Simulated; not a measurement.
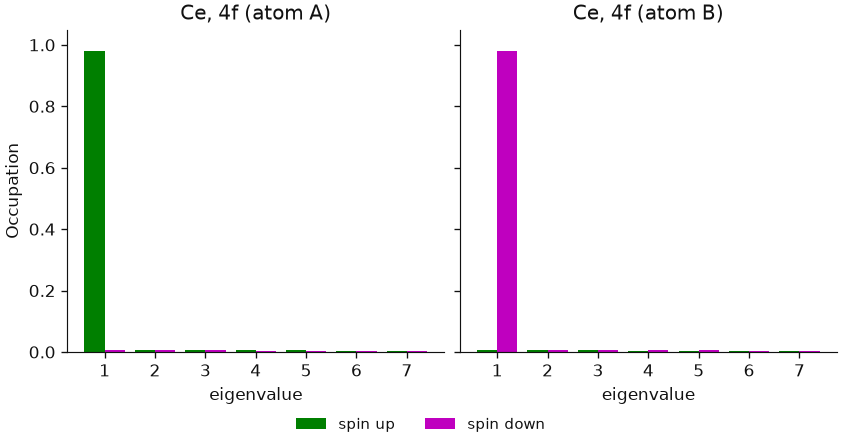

Eigenvalues of the local occupation matrix of the f shell, one panel for each unlike atom (Löwdin-orthogonalised atomic projectors).

The material is Ce, space group Fm-3m (No. 225), 2 atoms in the cell, fcc type.

Level of theory: DFT LDA+U, scalar-relativistic, plane waves, PAW, Ueff = 4 eV on Ce f, spin-polarised, 5×5×5 k mesh, 420 eV cutoff, Gaussian smearing of 0.05 eV.

> What configuration do these occupations show?

Counting eigenvalues over 0.6 as filled, Ce (atom A) has 1 filled f state (f¹), 1 up and 0 down; the eigenvalues sum to 1.0; Ce (atom B) has 1 filled f state (f¹), 0 up and 1 down; the eigenvalues sum to 1.0.

The run may have settled in a state above the lowest, so this need not be the ground state. The k mesh is coarse for this system.

Timing: the LDA+U single point behind this (2 atoms in its input) needed 13 s on 4 threads of Arm Neoverse V1, with a peak memory of 0.46 GiB. The host was shared, and the program was a development build.
